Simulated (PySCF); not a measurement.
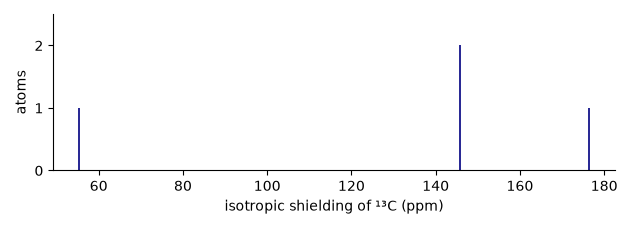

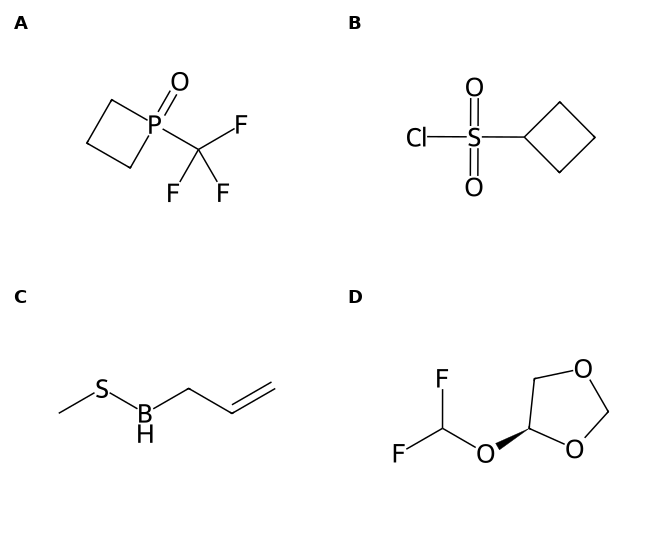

The sticks are computed shieldings of one of the molecules, for one fixed geometry (GFN2-xTB) with near-equal lines merged to their mean. Low shielding means a high chemical shift. Method: GIAO PBE0/pcSseg-1 NMR shielding, non-relativistic, gas phase (PySCF 2.14.0).

> Which molecule gives this pattern?

A, `O=P1(C(F)(F)F)CCC1`. Its 4 C atoms give lines at 55.2, 145.8 (2 atoms), 176.4 ppm.

The geometry is semi-empirical. Around B, P such bond lengths and angles can be off by a tenth of an ångström or more and by several degrees, and values that hang on the shape move with them.

Run times: 4 timed runs behind this (PBE0/pcSseg-1 NMR shielding; inputs of 15 atoms) took 30 to 61 s of wall time each, on one thread of Arm Neoverse N1. The hosts were shared with other jobs.
